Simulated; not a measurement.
# Phonon dispersion of BeSe

BeSe (space group Pm3̄m, No. 221); a = 3.066 Å. The plot shows phonons computed with PBEsol by density-functional perturbation theory on 4 × 4 × 4 wavevectors (a plane-wave cutoff of 420 eV and 16 × 16 × 16 k-points), at the computed lattice constants.

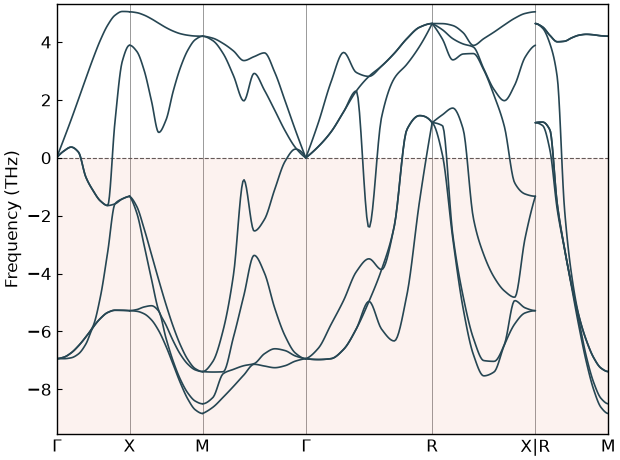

What lies below zero in the plot are imaginary frequencies. Five branches dip below zero; the softest mode has 8.83i THz, at M. In the harmonic approximation the energy therefore falls when the atoms are displaced along that mode, so this structure of BeSe isn't a minimum of the energy with PBEsol. In it Se has 100 % of the kinetic energy. Interpolated over the whole Brillouin zone, roughly 62 % of the modes are imaginary. Whether the structure survives at higher temperature isn't settled by this: that takes anharmonic calculations.

The structure was drawn up for calculations; no measured crystal of this kind stands behind it.

Cost of the run (DFPT phonons, PBEsol, BeSe, 2 atoms, k-mesh 16×16×16, cutoff 420 eV, q-mesh 4×4×4): 4 min of wall time on 4 threads of Intel Xeon Platinum 8488C (Sapphire Rapids), shared host.
